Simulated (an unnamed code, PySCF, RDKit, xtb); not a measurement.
# Sn2SiH2ClF: from the formula to a structure, part 2 of 2

Task: start from the formula Sn2SiH2ClF, draw up candidate structures, narrow them down in stages, and characterise the one that lies lowest at 298.15 K.

xtb, the unnamed code and PySCF; isolated molecules.

## Step 10: The final energy

Single points at CCSD(T)/def2-SVP + MP2/def2-TZVPP - MP2/def2-SVP on the refined geometries decide the order.

c581a, CCSD(T)/def2-SVP:

File input.yaml:

```yaml
basis:
  gaussian:
    orbitals: def2-SVP
crystal:
  periodic: [false, false, false]
  atoms:
    - {symbol: Cl, position_ang: [-2.576758, -3.088953, 1.125387]}
    - {symbol: F, position_ang: [-2.415879, -1.398470, -1.732529]}
    - {symbol: Si, position_ang: [-1.317997, -2.692545, -2.054131]}
    - {symbol: Sn, position_ang: [-0.003376, -2.975124, 0.226506]}
    - {symbol: Sn, position_ang: [-1.857596, -0.712840, 0.482928]}
    - {symbol: H, position_ang: [-0.545172, -2.180583, -3.233237]}
    - {symbol: H, position_ang: [-2.235273, -3.759811, -2.561314]}
correlation:
  method: ccsd_t
  frozen_orbitals: {F: 1, Si: 5, Sn: 4, Cl: 5, H: 0}
```

The run is started by

```console
$ dft run input.yaml --threads 2 --pin off --max-ram 4350MiB --events-out events.jsonl --progress --plain --runs-dir runs
```

What it wrote, shortened:

```text
Warning: RAYON_NUM_THREADS=2 ignored (pool sized by the plan → 2); use --threads N
Functional definition: HF
  name "HF"
[...]
1238 factors; integrals over basis functions are off by at most 9.8e-4 eV
[...]
mean field -34709.05393418 eV, -1275.5342054394 hartree, gradient 1.9e-6 eV, S^2 0.000000; 1 other end points of the search recorded, 0 dependent functions left out
19 core orbitals not correlated: weight in the atoms' cores, before any rotation towards them, 1.000 or more for the frozen orbitals, at most 0.000 for the correlated occupied ones
reference -34709.05393418 eV, -1275.5342054394 hartree; 24, 24 occupied and 69, 69 virtual orbitals, 1238 factors
second order -16.19321247 eV of doubles, -0.00000000 eV of singles
cycle   1  -16.91375351 eV  change   -7.2e-1 eV  update   1.2e-1
[...]
cycle  11  -17.53560178 eV  change   -1.7e-6 eV  update   3.2e-5
perturbative correction -0.53085027 eV, -0.0195083874 hartree
Total energy: -34727.12038623 eV, -1276.1981353062 hartree
```

It took 13 s on 2 threads of Intel Xeon 6975P-C (Granite Rapids), shared host.

## Step 11: c581a at MP2/def2-TZVPP

input.yaml, as its differences from that of step 10:

```diff
@@ -1,4 +1 @@
-basis:
-  gaussian:
-    orbitals: def2-SVP
 crystal:
@@ -13,4 +10,4 @@
     - {symbol: H, position_ang: [-2.235273, -3.759811, -2.561314]}
-correlation:
-  method: ccsd_t
-  frozen_orbitals: {F: 1, Si: 5, Sn: 4, Cl: 5, H: 0}
+basis:
+  gaussian: {orbitals: def2-TZVPP}
+correlation: {method: mp2, frozen_orbitals: {F: 1, Si: 5, Sn: 4, Cl: 5, H: 0}}
```

The run is started by

```console
$ dft run input.yaml --threads 2 --pin off --max-ram 4350MiB --events-out events.jsonl --progress --plain --runs-dir runs
```

What it wrote, shortened:

```text
Warning: RAYON_NUM_THREADS=2 ignored (pool sized by the plan → 2); use --threads N
[... 2 set-up lines as earlier in the session ...]
[...]
1808 factors; integrals over basis functions are off by at most 9.5e-4 eV
[...]
mean field -34719.87545598 eV, -1275.9318890305 hartree, gradient 1.9e-6 eV, S^2 0.000000; 2 other end points of the search recorded, 0 dependent functions left out
19 core orbitals not correlated: weight in the atoms' cores, before any rotation towards them, 1.000 or more for the frozen orbitals, at most 0.000 for the correlated occupied ones
reference -34719.87545598 eV, -1275.9318890305 hartree; 24, 24 occupied and 200, 200 virtual orbitals, 1808 factors
second order -32.14634149 eV of doubles, -0.00000000 eV of singles
Total energy: -34752.02179747 eV, -1277.1132452906 hartree
```

It took 9.3 s on 2 threads of Intel Xeon 6975P-C (Granite Rapids), shared host; peak memory 0.8 GiB.

## Step 12: c581at at CCSD(T)/def2-SVP

File input.yaml:

```yaml
crystal:
  periodic: [false, false, false]
  atoms:
    - {symbol: Cl, position_ang: [-2.585974, -3.057737, 1.026011]}
    - {symbol: F, position_ang: [-2.453122, -1.424565, -2.263111]}
    - {symbol: Si, position_ang: [-1.387908, -2.669048, -2.260982]}
    - {symbol: Sn, position_ang: [-0.167057, -2.668468, 0.098426]}
    - {symbol: Sn, position_ang: [-1.738224, -0.605999, 1.584705]}
    - {symbol: H, position_ang: [-0.463866, -2.454182, -3.421376]}
    - {symbol: H, position_ang: [-2.155901, -3.928328, -2.510062]}
basis:
  gaussian:
    orbitals: def2-SVP
magnetization:
  spin_polarized: true
  initial_magnetization: 2
correlation:
  method: ccsd_t
  frozen_orbitals: {F: 1, Si: 5, Sn: 4, Cl: 5, H: 0}
scf:
  omitted_lower_state_checks: [cluster_reference]
```

The run is started by

```console
$ dft run input.yaml --threads 2 --pin off --max-ram 4350MiB --events-out events.jsonl --progress --plain --runs-dir runs
```

What it wrote, shortened:

```text
Warning: RAYON_NUM_THREADS=2 ignored (pool sized by the plan → 2); use --threads N
[... 2 set-up lines as earlier in the session ...]
[...]
1239 factors; integrals over basis functions are off by at most 1.2e-3 eV
[...]
mean field -34708.81768764 eV, -1275.5255235391 hartree, gradient 1.9e-6 eV, S^2 2.073227; 3 other end points of the search recorded, 0 dependent functions left out
19 core orbitals not correlated: weight in the atoms' cores, before any rotation towards them, 1.000 or more for the frozen orbitals, at most 0.000 for the correlated occupied ones
reference -34708.81768764 eV, -1275.5255235391 hartree; 25, 23 occupied and 68, 70 virtual orbitals, 1239 factors
second order -15.50059547 eV of doubles, -0.00000000 eV of singles
cycle   1  -16.31438654 eV  change   -8.1e-1 eV  update   1.2e-1
[...]
cycle  13  -16.93138924 eV  change   -2.5e-5 eV  update   3.6e-5
perturbative correction -0.46216244 eV, -0.0169841564 hartree
Total energy: -34726.21123932 eV, -1276.1647247735 hartree
Checks for a lower state left out: cluster_reference
```

Run time: 43 s. Hardware: 2 threads of Intel Xeon 6975P-C (Granite Rapids), shared host; peak memory 1.4 GiB.

For c086ar the log finds that unrestricted Hartree-Fock orbitals lie lower, a sign to watch the closed-shell reference there.

## Step 13: The ranking

Energies in kcal/mol from c581a; G adds the thermal terms to the CCSD(T)/def2-SVP + MP2/def2-TZVPP - MP2/def2-SVP energy.

| label | SMILES | spin | PBE0-D3(BJ)/def2-SVP | HF/def2-SVP | MP2/def2-SVP | CCSD(T)/def2-SVP + MP2/def2-TZVPP - MP2/def2-SVP | G | share at equilibrium | T1 |
| --- | --- | --- | --- | --- | --- | --- | --- | --- | --- |
| c581a | [F]1[SiH2][Sn]2[Cl][Sn]12 ‡ | singlet | 0.0 | 0.0 | 0.0 | 0.0 | 0.0 | 100.0 % | 0.013 |
| c581at | F[SiH2][Sn]1<-[Cl][Sn]1 | triplet | 22.0 | 5.4 | 21.4 | 21.5 | 19.2 | < 0.1 % | 0.015 |
| c086ar | [Cl][SiH2]1[Sn]2[F][Sn]12 ‡ | singlet | 24.4 | 33.4 | 24.2 | 21.7 | 20.3 | < 0.1 % | 0.015 |

‡ marks the bonded skeleton alone, with all bonds drawn single: no Lewis structure was assigned that passes a check against the bond lengths.

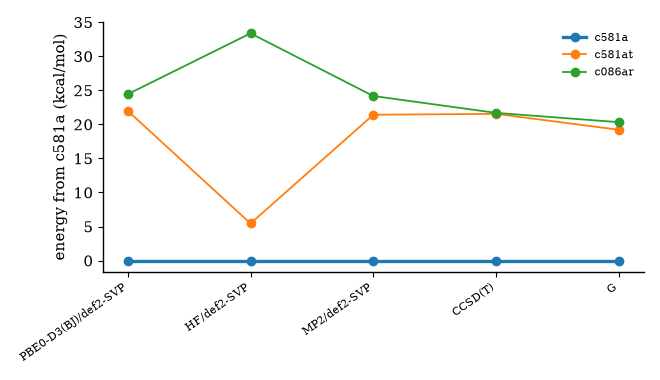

The finalists at each level, measured from c581a.

Lowest found: c581a, `[F]1[SiH2][Sn]2[Cl][Sn]12` ‡, a singlet of point group C1. Bond lengths: F2–Si3 1.727 Å, Si3–Sn4 2.648 Å, Cl1–Sn5 2.564 Å, Sn4–Sn5 2.936 Å, Si3–H6 1.500 Å, Si3–H7 1.496 Å. Angles: F2–Si3–Sn4 103.6°, Si3–Sn4–Sn5 71.3°, Cl1–Sn5–Sn4 59.0°, F2–Si3–H6 102.6°, F2–Si3–H7 102.0°, Sn4–Si3–H6 117.2°, Sn4–Si3–H7 121.4°, H6–Si3–H7 107.0°.

```xyz
7

Cl   -2.5768   -3.0890    1.1254
F    -2.4159   -1.3985   -1.7325
Si   -1.3180   -2.6925   -2.0541
Sn   -0.0034   -2.9751    0.2265
Sn   -1.8576   -0.7128    0.4829
H    -0.5452   -2.1806   -3.2332
H    -2.2353   -3.7598   -2.5613
```

‡ marks the bonded skeleton alone, with all bonds drawn single: no Lewis structure was assigned that passes a check against the bond lengths.

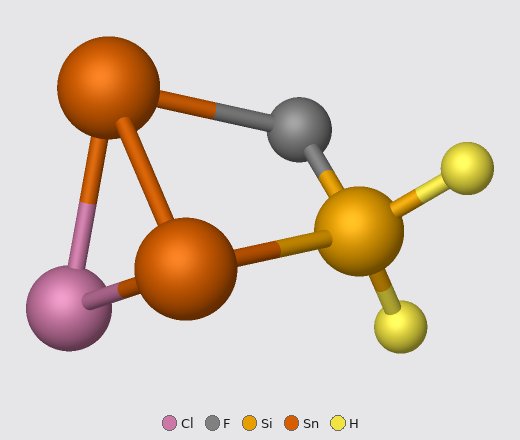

The lowest structure found, seen from a chosen angle (chlorine pink, fluorine grey, silicon amber, tin orange, hydrogen yellow).

## Step 14: Density, orbitals and dipole (PBE0/def2-TZVPD)

File input.yaml:

```yaml
crystal:
  periodic: [false, false, false]
  atoms:
    - {symbol: Cl, position_ang: [-2.576758, -3.088953, 1.125387]}
    - {symbol: F, position_ang: [-2.415879, -1.398470, -1.732529]}
    - {symbol: Si, position_ang: [-1.317997, -2.692545, -2.054131]}
    - {symbol: Sn, position_ang: [-0.003376, -2.975124, 0.226506]}
    - {symbol: Sn, position_ang: [-1.857596, -0.712840, 0.482928]}
    - {symbol: H, position_ang: [-0.545172, -2.180583, -3.233237]}
    - {symbol: H, position_ang: [-2.235273, -3.759811, -2.561314]}
basis:
  gaussian: {orbitals: def2-TZVPD}
hamiltonian: {xc: pbe0}
output: {forces: true, orbitals: {seedname: orbitals}}
```

The run is started by

```console
$ dft run input.yaml --threads 2 --pin off --max-ram 4350MiB --events-out events.jsonl --progress --plain --runs-dir runs
```

What it wrote, shortened:

```text
Warning: RAYON_NUM_THREADS=2 ignored (pool sized by the plan → 2); use --threads N
[... 2 set-up lines as earlier in the session ...]
[...]
1879 factors; their error is unknown
[...]
mean field -34808.55292002 eV, -1279.1907257262 hartree, gradient 5.4e-5 eV, S^2 0.000000; 0 other end points of the search recorded, 0 dependent functions left out
[...]
reference -34808.55296517 eV, -1279.1907273855 hartree; 43, 43 occupied and 216, 216 virtual orbitals, 1879 factors
[...]
Atom 2 at    -1.317997    -2.692545    -2.054131 Å, force    -0.228978     0.335648     0.093612 eV/Å
Atom 3 at    -0.003376    -2.975124     0.226506 Å, force    -0.172393     0.051440    -0.011477 eV/Å
Atom 4 at    -1.857596    -0.712840     0.482928 Å, force     0.031409    -0.274195     0.073801 eV/Å
Atom 5 at    -0.545172    -2.180583    -3.233237 Å, force    -0.083797    -0.019271     0.088476 eV/Å
Atom 6 at    -2.235273    -3.759811    -2.561314 Å, force     0.051188     0.110694     0.040453 eV/Å
Dipole moment:     0.304308     0.384213    -0.028358 e Å
```

Run time: 9 s. Hardware: 2 threads of Intel Xeon 6975P-C (Granite Rapids), shared host; peak memory 1.1 GiB.

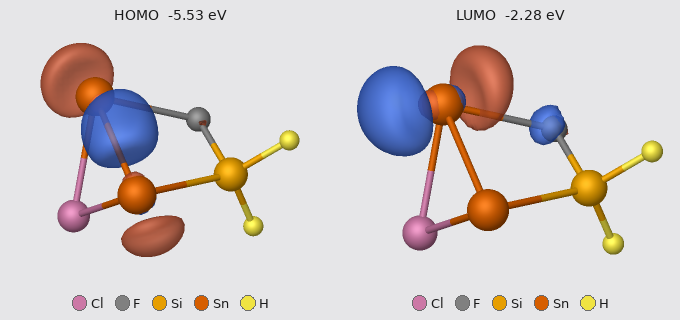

Frontier orbitals of this run, surfaces at ±0.2 Å^-3/2.

## Step 15: Frequencies after a tight-binding relaxation (GFN2-xTB)

File start.xyz:

```xyz
7
c581a
Cl    -2.576758    -3.088953     1.125387
F     -2.415879    -1.398470    -1.732529
Si    -1.317997    -2.692545    -2.054131
Sn    -0.003376    -2.975124     0.226506
Sn    -1.857596    -0.712840     0.482928
H     -0.545172    -2.180583    -3.233237
H     -2.235273    -3.759811    -2.561314
```

The run is started by

```console
$ xtb start.xyz --gfn 2 --ohess tight
```

What it wrote, shortened:

```text
[...]
         ::                     SUMMARY                     ::
         :::::::::::::::::::::::::::::::::::::::::::::::::::::
         :: total energy             -16.400190490025 Eh    ::
         :: gradient norm              0.000066099322 Eh/a0 ::
         :: HOMO-LUMO gap              1.808781628152 eV    ::
         ::.................................................::
         :: SCC energy               -16.429537295037 Eh    ::
         :: -> isotropic ES            0.026259012976 Eh    ::
         :: -> anisotropic ES         -0.004734301891 Eh    ::
         :: -> anisotropic XC         -0.003467436387 Eh    ::
         :: -> dispersion             -0.007954013229 Eh    ::
         :: repulsion energy           0.029346805013 Eh    ::
         :: add. restraining           0.000000000000 Eh    ::
         :: total charge               0.000000000000 e     ::
         :::::::::::::::::::::::::::::::::::::::::::::::::::::
[...]
          | TOTAL ENERGY              -16.400190490102 Eh   |
          | TOTAL ENTHALPY            -16.370450759492 Eh   |
          | TOTAL FREE ENERGY         -16.418288592205 Eh   |
          | GRADIENT NORM               0.000065997853 Eh/α |
[...]
```

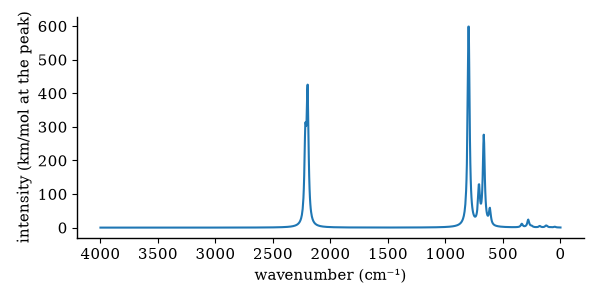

Harmonic infrared spectrum, unscaled, lines broadened by 10 cm⁻¹.

## Step 16: Electronic excitations (TD-CAM-B3LYP/def2-SVPD)

An in-house driver calls PySCF's response routines at TD-CAM-B3LYP/def2-SVPD; it has no typed input.

What it wrote:

```text
coarse grid: 39024 points
cycle   1  E = -1274.3549509649  dE = -4.154e+01  |g| = 3.757e+00  |ddm| = 1.667e+01
cycle   2  E = -1197.4433282961  dE =  7.691e+01  |g| = 1.034e+01  |ddm| = 8.764e+01
cycle   3  E = -1274.2862036005  dE = -7.684e+01  |g| = 2.874e+00  |ddm| = 8.790e+01
cycle   4  E = -1278.1932270103  dE = -3.907e+00  |g| = 1.333e+00  |ddm| = 7.612e+00
cycle   5  E = -1279.0627311278  dE = -8.695e-01  |g| = 4.496e-01  |ddm| = 3.005e+00
cycle   6  E = -1279.1052510359  dE = -4.252e-02  |g| = 2.788e-01  |ddm| = 8.247e-01
cycle   7  E = -1279.1187385610  dE = -1.349e-02  |g| = 7.691e-02  |ddm| = 2.525e-01
cycle   8  E = -1279.1206615621  dE = -1.923e-03  |g| = 1.729e-02  |ddm| = 1.211e-01
cycle   9  E = -1279.1208924738  dE = -2.309e-04  |g| = 7.112e-03  |ddm| = 5.309e-02
cycle  10  E = -1279.1209333090  dE = -4.084e-05  |g| = 2.909e-03  |ddm| = 2.126e-02
cycle  11  E = -1279.1209435728  dE = -1.026e-05  |g| = 1.325e-03  |ddm| = 1.035e-02
cycle  12  E = -1279.1209462229  dE = -2.650e-06  |g| = 5.297e-04  |ddm| = 5.405e-03
final grid: 74112 points
cycle  13  E = -1279.1208712280  dE = -5.934e-07  |g| = 4.068e-04  |ddm| = 3.110e-03
cycle  14  E = -1279.1208713695  dE = -1.414e-07  |g| = 3.617e-04  |ddm| = 1.431e-03
cycle  15  E = -1279.1208714297  dE = -6.026e-08  |g| = 9.590e-05  |ddm| = 6.075e-04
cycle  16  E = -1279.1208714592  dE = -2.944e-08  |g| = 6.484e-05  |ddm| = 6.316e-04
cycle  17  E = -1279.1208714640  dE = -4.819e-09  |g| = 1.831e-05  |ddm| = 2.919e-04
cycle  18  E = -1279.1208714642  dE = -2.146e-10  |g| = 7.021e-06  |ddm| = 5.755e-05
converged SCF energy = -1279.1208714642

Static polarisability (au): isotropic 142.220, principal 115.939 134.134 176.588

Singlet excitations
state   eV       nm        f      main configurations
  1   2.0970    591.2   0.00041   H->L 0.98
  2   2.4118    514.1   0.00097   H->L+1 0.98
  3   3.1539    393.1   0.01543   H->L+2 0.77, H->L+3 0.19
  4   3.5250    351.7   0.00436   H-1->L+1 0.55, H-1->L 0.34
  5   3.7621    329.6   0.01405   H-1->L 0.53, H-1->L+1 0.35, H->L+3 0.09
  6   4.2152    294.1   0.29093   H->L+3 0.62, H->L+2 0.14
  7   4.4358    279.5   0.01287   H-1->L+2 0.88
  8   4.7219    262.6   0.22372   H->L+4 0.83

Triplet excitations (Tamm-Dancoff, eV): 1.6120 1.9648 2.3303
```

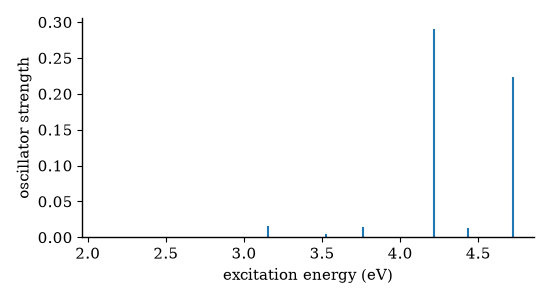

Vertical excitations as sticks.

The roots found:

```csv
excited state,energy (eV),strength
1,2.097,0.0004
2,2.412,0.0010
3,3.154,0.0154
4,3.525,0.0044
5,3.762,0.0140
6,4.215,0.2909
7,4.436,0.0129
8,4.722,0.2237
```

## Step 17: The cation at the same geometry (PBE0/def2-TZVPD)

File input.yaml:

```yaml
crystal:
  periodic: [false, false, false]
  atoms:
    - symbol: Cl
      position_ang: [-2.576758, -3.088953, 1.125387]
    - symbol: F
      position_ang: [-2.415879, -1.398470, -1.732529]
    - symbol: Si
      position_ang: [-1.317997, -2.692545, -2.054131]
    - symbol: Sn
      position_ang: [-0.003376, -2.975124, 0.226506]
    - symbol: Sn
      position_ang: [-1.857596, -0.712840, 0.482928]
    - symbol: H
      position_ang: [-0.545172, -2.180583, -3.233237]
    - symbol: H
      position_ang: [-2.235273, -3.759811, -2.561314]
basis:
  gaussian:
    orbitals: def2-TZVPD
total_charge: 1
magnetization:
  spin_polarized: true
  initial_magnetization: 1
hamiltonian:
  xc: {name: PBE0}
```

The run is started by

```console
$ dft run input.yaml --threads 2 --pin off --max-ram 4350MiB --events-out events.jsonl --progress --plain --runs-dir runs
```

What it wrote, shortened:

```text
Warning: RAYON_NUM_THREADS=2 ignored (pool sized by the plan → 2); use --threads N
[... 2 set-up lines as earlier in the session ...]
[...]
1879 factors; their error is unknown
[...]
mean field -34801.37413132 eV, -1278.9269101075 hartree, gradient 3.0e-5 eV, S^2 0.756943; 2 other end points of the search recorded, 0 dependent functions left out
reference -34801.37418479 eV, -1278.9269120724 hartree; 43, 42 occupied and 216, 217 virtual orbitals, 1879 factors
Total energy: -34801.37418479 eV, -1278.9269120724 hartree
```

Run time: 19 s. Hardware: 2 threads of Intel Xeon 6975P-C (Granite Rapids), shared host; peak memory 1.3 GiB.

Difference from the parent: 7.18 eV.

## Step 18: The anion at the same geometry (PBE0/def2-TZVPD)

File input.yaml:

```yaml
crystal:
  periodic: [false, false, false]
  atoms:
    - {symbol: Cl, position_ang: [-2.576758, -3.088953, 1.125387]}
    - {symbol: F, position_ang: [-2.415879, -1.398470, -1.732529]}
    - {symbol: Si, position_ang: [-1.317997, -2.692545, -2.054131]}
    - {symbol: Sn, position_ang: [-0.003376, -2.975124, 0.226506]}
    - {symbol: Sn, position_ang: [-1.857596, -0.712840, 0.482928]}
    - {symbol: H, position_ang: [-0.545172, -2.180583, -3.233237]}
    - {symbol: H, position_ang: [-2.235273, -3.759811, -2.561314]}
basis:
  gaussian:
    orbitals: def2-TZVPD
total_charge: -1
magnetization:
  spin_polarized: true
  initial_magnetization: 1
hamiltonian:
  xc: pbe0
scf:
  lower_state_search: off
```

The run is started by

```console
$ dft run input.yaml --threads 2 --pin off --max-ram 4350MiB --events-out events.jsonl --progress --plain --runs-dir runs
```

What it wrote, shortened:

```text
Warning: RAYON_NUM_THREADS=2 ignored (pool sized by the plan → 2); use --threads N
[... 2 set-up lines as earlier in the session ...]
[...]
1879 factors; their error is unknown
[...]
mean field -34809.41961466 eV, -1279.2225761666 hartree, gradient 6.1e-6 eV, S^2 0.755568; 0 other end points of the search recorded, 0 dependent functions left out
reference -34809.41965493 eV, -1279.2225776467 hartree; 44, 43 occupied and 215, 216 virtual orbitals, 1879 factors
Total energy: -34809.41965493 eV, -1279.2225776467 hartree
Checks for a lower state left out: stability, starts, cluster_reference, orbital_swaps, neighbouring_geometries, increment
```

Run time: 13 s. Hardware: 2 threads of Intel Xeon 6975P-C (Granite Rapids), shared host; peak memory 1.2 GiB.

Parent less the species with the added electron: 0.87 eV.

## Step 19: The triplet at the same geometry (PBE0/def2-TZVPD)

input.yaml, as its differences from that of step 18:

```diff
@@ -13,9 +13,6 @@
     orbitals: def2-TZVPD
-total_charge: -1
+hamiltonian:
+  xc: {name: PBE0}
 magnetization:
   spin_polarized: true
-  initial_magnetization: 1
-hamiltonian:
-  xc: pbe0
-scf:
-  lower_state_search: off
+  initial_magnetization: 2
```

The run is started by

```console
$ dft run input.yaml --threads 2 --pin off --max-ram 4350MiB --events-out events.jsonl --progress --plain --runs-dir runs
```

What it wrote, shortened:

```text
Warning: RAYON_NUM_THREADS=2 ignored (pool sized by the plan → 2); use --threads N
[... 2 set-up lines as earlier in the session ...]
[...]
1879 factors; their error is unknown
[...]
mean field -34806.97938030 eV, -1279.1328992080 hartree, gradient 9.3e-6 eV, S^2 2.008435; 5 other end points of the search recorded, 0 dependent functions left out
reference -34806.97942502 eV, -1279.1329008514 hartree; 44, 42 occupied and 215, 217 virtual orbitals, 1879 factors
Total energy: -34806.97942502 eV, -1279.1329008514 hartree
```

Run time: 29 s. Hardware: 2 threads of Intel Xeon 6975P-C (Granite Rapids), shared host; peak memory 1.5 GiB.

It lies 1.57 eV above the singlet.

## Step 20: Outcome

The summary covers parts 1 to 2.

| quantity | value |
| --- | --- |
| lowest structure found | [F]1[SiH2][Sn]2[Cl][Sn]12 ‡, singlet, C1 |
| next finalist | F[SiH2][Sn]1<-[Cl][Sn]1, triplet, 19.2 kcal/mol higher in G |
| share at equilibrium, among the finalists | 100.0 % |
| funnel | 256 starts, 199 minima at GFN2-xTB, 20 screening runs, 3 rescued, 3 relaxed, 3 ranked |
| harmonic wavenumbers, lowest and highest (PBE0-D3(BJ)/def2-SVP) | 87 and 2222 cm⁻¹ |
| rotational constants, same geometry | 0.04074, 0.02425, 0.0207 cm⁻¹ |
| dipole moment (PBE0/def2-TZVPD) | 2.36 D |
| HOMO energy (PBE0/def2-TZVPD) | -5.53 eV |
| LUMO energy (PBE0/def2-TZVPD) | -2.28 eV |
| HOMO–LUMO gap (PBE0/def2-TZVPD) | 3.25 eV |
| lowest excitation (TD-CAM-B3LYP/def2-SVPD) | 2.10 eV (f = 0.000) |
| strongest of the states computed, same level | 4.22 eV (f = 0.291) |
| lowest triplet excitation, same level, Tamm-Dancoff | 1.61 eV |
| vertical ionisation energy | 7.18 eV |
| vertical electron affinity | 0.87 eV |
| vertical triplet less singlet | +1.57 eV |

What this shows: The search ends on `[F]1[SiH2][Sn]2[Cl][Sn]12` ‡. The margin of 19.2 kcal/mol over the next finalist is beyond the usual error of the last level; it says nothing of structures that weren't ranked. PBE0-D3(BJ)/def2-SVP, HF/def2-SVP and MP2/def2-SVP already put its bonding pattern lowest among the structures in one piece. Spin-orbit coupling, which matters for elements this heavy, is left out. 59 minima inside the window were never screened. The search is not exhaustive (a finite list of starts, one conformer a finalist), so a lower isomer can't be ruled out. Patterns outside the rules of the enumeration were met only by chance.

‡ marks the bonded skeleton alone, with all bonds drawn single: no Lewis structure was assigned that passes a check against the bond lengths.
